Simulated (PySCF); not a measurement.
# C₆H₁₁N: a tour of settings, part 2 of 2

PySCF 2.14.0. Atoms count from 0.

### Step 6. J couplings: KT3/aug-cc-pVDZ

The job: settings as JSON, then the geometry in Å.

```
{"job": {"kind": "j", "xc": "KT3", "basis": "aug-cc-pVDZ", "scf": {"level_shift": 0.3}}, "charge": 0, "multiplicity": 1}
C      2.434551    -0.285226    -0.518231
N      1.279564     0.560033    -0.740928
C      0.125698     0.183927     0.056022
C     -0.987420     1.245941    -0.037143
C     -2.244333     0.443039    -0.178116
C     -1.993044    -0.832934    -0.409018
C     -0.523458    -1.116521    -0.465452
H      2.745370    -0.328397     0.537772
H      2.204087    -1.298461    -0.845144
H      3.266338     0.088985    -1.112420
H      1.526594     1.523347    -0.531532
H      0.400555     0.041674     1.119175
H     -1.008131     1.903389     0.833676
H     -0.836654     1.864312    -0.926635
H     -3.215252     0.903815    -0.115428
H     -2.722014    -1.609101    -0.569379
H     -0.214784    -1.291259    -1.499462
H     -0.246425    -1.990248     0.125827
```

With the program's defaults for keys left out, this is: KT3/aug-cc-pVDZ indirect spin-spin coupling, non-relativistic, gas phase.

Output:

```text
final grid: 137336 points
cycle   1  E = -294.6466561889  dE =  6.350e-01  |g| = 3.842e-01  |ddm| = 1.591e+01
cycle   2  E = -294.6747569824  dE = -2.810e-02  |g| = 2.926e-01  |ddm| = 2.472e+00
cycle   3  E = -294.6926861392  dE = -1.793e-02  |g| = 6.265e-02  |ddm| = 8.408e-01
cycle   4  E = -294.6936889002  dE = -1.003e-03  |g| = 2.563e-02  |ddm| = 3.563e-01
cycle   5  E = -294.6938500966  dE = -1.612e-04  |g| = 4.091e-03  |ddm| = 1.291e-01
cycle   6  E = -294.6938591814  dE = -9.085e-06  |g| = 1.464e-03  |ddm| = 5.556e-02
cycle   7  E = -294.6938610997  dE = -1.918e-06  |g| = 7.274e-04  |ddm| = 2.759e-02
cycle   8  E = -294.6938616427  dE = -5.431e-07  |g| = 4.152e-04  |ddm| = 1.496e-02
cycle   9  E = -294.6938618158  dE = -1.731e-07  |g| = 2.087e-04  |ddm| = 8.452e-03
cycle  10  E = -294.6938618703  dE = -5.453e-08  |g| = 1.195e-04  |ddm| = 4.834e-03
cycle  11  E = -294.6938618895  dE = -1.920e-08  |g| = 6.999e-05  |ddm| = 2.690e-03
cycle  12  E = -294.6938618964  dE = -6.869e-09  |g| = 4.240e-05  |ddm| = 1.501e-03
cycle  13  E = -294.6938618989  dE = -2.540e-09  |g| = 2.667e-05  |ddm| = 8.724e-04
cycle  14  E = -294.6938618999  dE = -9.643e-10  |g| = 1.620e-05  |ddm| = 4.967e-04
level shift removed, Fock matrix diagonalised once more
converged SCF energy = -294.6938618999

Indirect spin-spin couplings (Hz)
  i      j    bonds     total        FC       PSO       DSO        SD
  0 C    1 N    1     -9.166    -8.688     0.081    -0.085    -0.475
  0 C    2 C    2     -1.907    -1.700    -0.217     0.010         -
  0 C    3 C    3      3.712     3.752     0.029    -0.069         -
  0 C    4 C    4      0.168     0.203     0.030    -0.065         -
  0 C    5 C    4     -0.158    -0.140     0.036    -0.054         -
  0 C    6 C    3     -0.866    -0.861    -0.021     0.016         -
  0 C    7 H    1    146.867   145.613     0.509     0.745         -
  0 C    8 H    1    154.181   152.986     0.433     0.762         -
  0 C    9 H    1    150.007   148.789     0.515     0.703         -
  0 C   10 H    2     -1.801    -1.629     0.192    -0.363         -
  0 C   11 H    3      3.103     3.063    -0.040     0.080         -
  0 C   12 H    4     -0.361    -0.283     0.182    -0.259         -
  0 C   13 H    4     -0.159    -0.085     0.188    -0.263         -
  0 C   14 H    5      0.745     0.830     0.204    -0.288         -
  0 C   16 H    4      0.167     0.147    -0.087     0.107         -
  1 N    2 C    1    -13.545   -13.348     0.360    -0.115    -0.441
  1 N    3 C    2     -2.206    -2.298     0.092    -0.016     0.015
  1 N    4 C    3     -1.341    -1.373     0.007     0.020     0.005
  1 N    5 C    3     -1.184    -1.223     0.020     0.020     0.000
  1 N    6 C    2     -3.286    -3.379     0.098    -0.016     0.011
  1 N    7 H    2      0.414     0.481    -0.177     0.095     0.015
  1 N    8 H    2     -0.432    -0.316    -0.148     0.048    -0.015
  1 N    9 H    2     -1.029    -0.959    -0.136     0.065     0.001
  1 N   10 H    1    -72.819   -70.039    -2.340    -0.421    -0.019
  1 N   11 H    2      1.535     1.564    -0.094     0.043     0.022
  1 N   12 H    3     -0.324    -0.365    -0.044     0.070     0.015
  1 N   13 H    3     -2.309    -2.236     0.020    -0.119     0.026
  1 N   14 H    4     -0.170    -0.212    -0.087     0.128     0.001
  1 N   15 H    4     -0.224    -0.276    -0.077     0.130    -0.001
  1 N   16 H    3     -1.840    -1.826     0.090    -0.123     0.018
  1 N   17 H    3     -0.532    -0.557    -0.054     0.075     0.004
  2 C    3 C    1     72.955    73.159    -0.480     0.276         -
  2 C    4 C    2      0.628     0.735    -0.157     0.050         -
  2 C    5 C    2      1.297     1.409    -0.163     0.051         -
  2 C    6 C    1     77.927    78.157    -0.509     0.280         -
  2 C    7 H    3      2.918     2.894    -0.070     0.094         -
  2 C    8 H    3      0.665     0.702    -0.108     0.072         -
  2 C    9 H    3      9.086     9.269     0.269    -0.453         -
  2 C   10 H    2     -3.536    -3.409     0.026    -0.153         -
  2 C   11 H    1    145.696   144.400     0.031     1.264         -
  2 C   12 H    2     -4.832    -4.742    -0.080    -0.009         -
  2 C   13 H    2     -5.293    -5.339     0.009     0.037         -
  2 C   14 H    3      6.300     6.461     0.255    -0.416         -
  2 C   15 H    3      6.792     6.952     0.255    -0.415         -
  2 C   16 H    2     -5.406    -5.453    -0.010     0.057         -
  2 C   17 H    2     -5.210    -5.123    -0.089     0.002         -
  3 C    4 C    1     79.902    80.752    -1.087     0.237         -
  3 C    5 C    2      0.769     0.944    -0.174    -0.001         -
  3 C    6 C    2     -5.857    -5.684    -0.204     0.032         -
  3 C    7 H    4     -0.401    -0.363     0.154    -0.192         -
  3 C    8 H    4     -0.379    -0.303     0.186    -0.262         -
  3 C    9 H    4      0.455     0.514     0.219    -0.278         -
  3 C   10 H    3      1.823     1.754    -0.132     0.201         -
  3 C   11 H    2     -2.575    -2.475    -0.113     0.012         -
  3 C   12 H    1    141.348   139.756     0.643     0.949         -
  3 C   13 H    1    144.876   143.306     0.568     1.003         -
  3 C   14 H    2      6.871     7.107     0.047    -0.284         -
  3 C   15 H    3      9.099     9.339     0.281    -0.521         -
  3 C   16 H    3     -1.889    -1.773     0.058    -0.174         -
  3 C   17 H    3      2.893     3.061     0.221    -0.389         -
  4 C    5 C    1    141.143   148.695    -7.761     0.209         -
  4 C    6 C    2     -0.001     0.178    -0.179     0.000         -
  4 C    8 H    5     -0.163    -0.080     0.125    -0.208         -
  4 C    9 H    5      0.169     0.258     0.178    -0.266         -
  4 C   10 H    4     -0.347    -0.236     0.155    -0.265         -
  4 C   11 H    3      0.391     0.510     0.035    -0.153         -
  4 C   12 H    2     -8.521    -8.372    -0.033    -0.116         -
  4 C   13 H    2    -11.525   -11.501     0.031    -0.055         -
  4 C   14 H    1    189.069   188.176     0.009     0.884         -
  4 C   15 H    2      2.508     4.135    -1.101    -0.526         -
  4 C   16 H    3      7.574     7.836     0.024    -0.287         -
  4 C   17 H    3      6.712     6.971     0.175    -0.433         -
  5 C    6 C    1     79.513    80.375    -1.101     0.240         -
  5 C   11 H    3      0.492     0.611     0.032    -0.151         -
  5 C   12 H    3      6.701     6.961     0.179    -0.438         -
  5 C   13 H    3      7.360     7.624     0.029    -0.294         -
  5 C   14 H    2      2.310     3.942    -1.104    -0.528         -
  5 C   15 H    1    189.564   188.681    -0.002     0.886         -
  5 C   16 H    2    -11.388   -11.361     0.019    -0.046         -
  5 C   17 H    2     -8.526    -8.378    -0.042    -0.106         -
  6 C    7 H    4      0.383     0.392     0.063    -0.072         -
  6 C    9 H    4     -0.162    -0.092     0.194    -0.264         -
  6 C   10 H    3      6.344     6.520     0.337    -0.513         -
  6 C   11 H    2     -0.233    -0.143    -0.118     0.028         -
  6 C   12 H    3      2.605     2.776     0.218    -0.389         -
  6 C   13 H    3     -1.855    -1.732     0.055    -0.178         -
  6 C   14 H    3      8.808     9.056     0.269    -0.517         -
  6 C   15 H    2      6.488     6.728     0.038    -0.277         -
  6 C   16 H    1    148.288   146.748     0.511     1.030         -
  6 C   17 H    1    142.114   140.524     0.616     0.975         -
  7 H    8 H    2    -13.693   -13.199     1.824    -2.317         -
  7 H    9 H    2    -13.797   -13.223     1.974    -2.547         -
  7 H   10 H    3      1.303     1.491     0.709    -0.896         -
  7 H   11 H    4      1.047     0.566    -1.239     1.720         -
  7 H   13 H    5     -0.379    -0.110     0.802    -1.071         -
  7 H   14 H    6     -0.293    -0.021     0.709    -0.981         -
  7 H   15 H    6     -0.248    -0.004     0.666    -0.910         -
  7 H   16 H    5     -0.261    -0.039     0.671    -0.893         -
  8 H    9 H    2    -17.070   -16.501     1.949    -2.518         -
  8 H   10 H    3     14.168    15.222     2.528    -3.582         -
  8 H   11 H    4      0.478     0.545     0.236    -0.303         -
  8 H   12 H    5     -0.210     0.118     0.918    -1.246         -
  8 H   13 H    5     -0.285    -0.031     0.743    -0.997         -
  8 H   14 H    6     -0.294     0.001     0.730    -1.024         -
  8 H   16 H    5      0.388    -0.155    -1.479     2.021         -
  8 H   17 H    5      0.714     0.336    -1.085     1.463         -
  9 H   10 H    3      3.347     3.363     0.389    -0.405         -
  9 H   11 H    4     -1.110    -0.653     1.136    -1.593         -
  9 H   12 H    5     -0.346    -0.083     0.776    -1.038         -
  9 H   13 H    5     -0.253    -0.089     0.562    -0.727         -
  9 H   15 H    6     -0.299    -0.027     0.741    -1.013         -
  9 H   16 H    5     -0.191    -0.035     0.412    -0.568         -
  9 H   17 H    5     -0.171     0.126     0.799    -1.096         -
 10 H   11 H    3      0.618     0.793     0.632    -0.807         -
 10 H   14 H    5     -0.265     0.051     0.816    -1.132         -
 10 H   15 H    5      0.377     0.845     1.113    -1.580         -
 10 H   16 H    4     -0.583    -0.041     1.334    -1.876         -
 10 H   17 H    4     -0.769    -0.179     1.504    -2.095         -
 11 H   12 H    3      6.879     6.634    -0.448     0.693         -
 11 H   13 H    3      5.675     6.413     1.532    -2.270         -
 11 H   14 H    4     -0.524    -0.045     1.016    -1.496         -
 11 H   15 H    4     -0.382     0.095     1.014    -1.491         -
 11 H   16 H    3      5.208     5.927     1.524    -2.244         -
 11 H   17 H    3      6.257     5.994    -0.480     0.743         -
 12 H   13 H    2    -17.211   -16.873     1.685    -2.022         -
 12 H   14 H    3      2.867     2.988     0.505    -0.627         -
 12 H   15 H    4     -2.764    -2.147     1.304    -1.921         -
 12 H   16 H    4      2.938     3.521     1.394    -1.977         -
 12 H   17 H    4     -0.333     0.100     1.066    -1.499         -
 13 H   14 H    3      2.320     2.578     0.736    -0.994         -
 13 H   15 H    4     -4.317    -3.728     1.184    -1.773         -
 13 H   16 H    4      3.847     3.910     0.123    -0.185         -
 13 H   17 H    4      2.744     3.334     1.392    -1.981         -
 14 H   15 H    3      4.517     5.063     0.514    -1.060         -
 14 H   16 H    4     -4.388    -3.802     1.169    -1.755         -
 14 H   17 H    4     -2.777    -2.162     1.292    -1.907         -
 15 H   16 H    3      2.331     2.590     0.715    -0.974         -
 15 H   17 H    3      2.956     3.068     0.478    -0.591         -
 16 H   17 H    2    -17.501   -17.174     1.611    -1.938         -
```

Run time: 79 s. Hardware: 1 thread of Arm Neoverse V1, shared host; peak memory 0.76 GiB.

This basis has no tight s functions, so the Fermi-contact terms are rough.

A choice of the couplings up to four bonds, sorted by the number of bonds, with means over like pairs; isotopes 13C, 1H, 15N:

```csv
pair,bonds,J (Hz),Fermi contact (Hz),dihedral (°)
C4–H14,1,189.3,188.4,–
C0–H7,1,150.4,149.1,–
C3–H13,1,146.6,145.0,–
C2–H11,1,145.7,144.4,–
C3–H12,1,141.7,140.1,–
C4–C5,1,141.1,148.7,–
C3–C4,1,79.7,80.6,–
C2–C3,1,75.4,75.7,–
N1–H10,1,-72.8,-70.0,–
H12–H13,2,-17.4,-17.0,–
H7–H8,2,-14.9,-14.3,–
C4–H13,2,-11.5,-11.4,–
C4–H12,2,-8.5,-8.4,–
C3–H14,2,6.7,6.9,–
C3–C6,2,-5.9,-5.7,–
C2–H13,2,-5.3,-5.4,–
C2–H12,2,-5.0,-4.9,–
C2–H10,2,-3.5,-3.4,–
C3–H15,3,9.0,9.2,-179
C4–H16,3,7.5,7.7,-106
C4–H17,3,6.7,7.0,133
H11–H12,3,6.6,6.3,22
C2–H14,3,6.5,6.7,171
H7–H10,3,6.3,6.7,–
H11–H13,3,5.4,6.2,143
H14–H15,3,4.5,5.1,0
C2–H7,3,4.2,4.3,–
H13–H15,4,-4.4,-3.8,–
H13–H16,4,3.8,3.9,–
H12–H16,4,2.8,3.4,–
H12–H15,4,-2.8,-2.2,–
```

Means hide unlike values in this fixed geometry: H7–H10 from 1.3 to 14.2 Hz; C2–H7 from 0.7 to 9.1 Hz. They hold only if the pairs exchange fast.

The spin-dipole term was solved for some atoms only; pairs without it lack that part.

Quadrupole couplings from the field gradients of the same density:

```
atom  isotope  eQq/h (MHz)     η
  N1      14N       -5.010  0.06
```

Shifts (PBE0/pcSseg-1, scaled to CDCl3 for protons on carbon, raw for the others) and these couplings together give the proton spectrum at 300 MHz below.

1H NMR δ 5.60 (m, 2H), 3.37 (tt, J = 6.6, 5.4 Hz, 1H), 2.60 (m, 2H), 2.48 (s, 3H), 2.34 (m, 2H), 0.54 (br s, 1H).

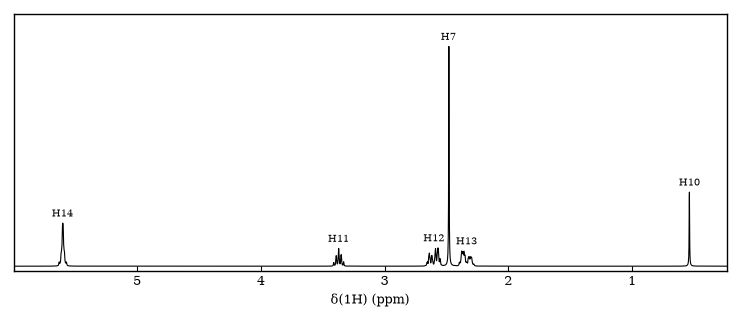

Simulated proton spectrum at 300 MHz, by exact diagonalisation of each spin system; lines 1.2 Hz wide, exchangeable protons uncoupled.

### Step 7. Run by run: NMR shifts

Shifts (ppm) of some atoms, chosen among heavy atoms and hydrogens apart, means over like atoms, with basis size and wall time:

```
                 run     C4    C2    C3    C0   H11   H10    N1  functions  time
       PBE0/pcSseg-1  136.4  64.6  45.3  39.0  3.47  0.54  62.5        174  25 s
revPBE/6-311+G(2d,p)  130.4  66.6  45.8  38.7  3.90  0.82  68.4        255  53 s
```

### Step 8. Summary of results

This closing draws on all 2 parts.

| quantity | value |
| --- | --- |
| 13C shifts against TMS (PBE0/pcSseg-1, means over atoms taken as alike) | 136.4, 64.6, 45.3, 39.0 ppm |
| 1H shifts against TMS (PBE0/pcSseg-1, means over atoms taken as alike) | 5.83, 3.47, 2.65, 2.52, 2.37, 0.54 ppm |
| 15N shifts against NH3 (PBE0/pcSseg-1) | 62.5 ppm |
| lowest singlet (PBE0/def2-SVPD) | 6.02 eV (206 nm), f = 0.005 |
| brightest single state of those computed | state 6, 6.99 eV, f = 0.186 |
| lowest triplet | 4.32 eV |
| largest coupling of the table (KT3/aug-cc-pVDZ) | 1J(C,H) C4–H14, 189.3 Hz (mean over like pairs) |
| range of the shift of C4 (with its like atoms) | 130.4 to 136.4 ppm |
| property runs in this session | 5, of which 0 failed and 1 gave unsound results |

In words: Single values in the summary come from the first sound run of each kind (PBE0/pcSseg-1; PBE0/def2-SVPD; KT3/aug-cc-pVDZ), which need not be the best level. C4, C5 (mean) (alkene CH) lies farthest downfield among carbon, at 136.4 ppm; as expected for a trigonal carbon in a double bond. The most deshielded hydrogen is H14, H15 (mean) (hydrogen on an alkene CH), at 5.83 ppm: a vinylic proton, deshielded by the sp2 carbon and the C=C anisotropy. At PBE0/pcSseg-1: The largest span, 199 ppm, is at C4, C5, where the paramagnetic term is -204 ppm. The first singlet state (HOMO→LUMO+1 0.48, HOMO→LUMO 0.45) lies at 6.02 eV and is weak; of the 6 states computed, the strongest absorption comes from state 6 at 6.99 eV (the last computed, so partners may be missing). The lowest triplet lies 1.70 eV below the lowest singlet (triplets in Tamm-Dancoff, singlets in full TDDFT). At PBE0/def2-SVPD, states above −ε(HOMO) (6.47 eV) lie where TDDFT describes them poorly and they hang on the basis; the brightest is among them. In the run at KT3/aug-cc-pVDZ, the largest coupling of the table is C4–H14 (mean over like pairs), 189.3 Hz, of which the Fermi-contact term gives 188.4 Hz. Couplings across rotatable bonds belong to this one conformer; where others are populated, the observed values are averages. Across the 2 runs the shift of C4 (with its like atoms) moves most, between 130.4 (revPBE/6-311+G(2d,p)) and 136.4 ppm (PBE0/pcSseg-1). Couplings from bases without tight functions are rough.
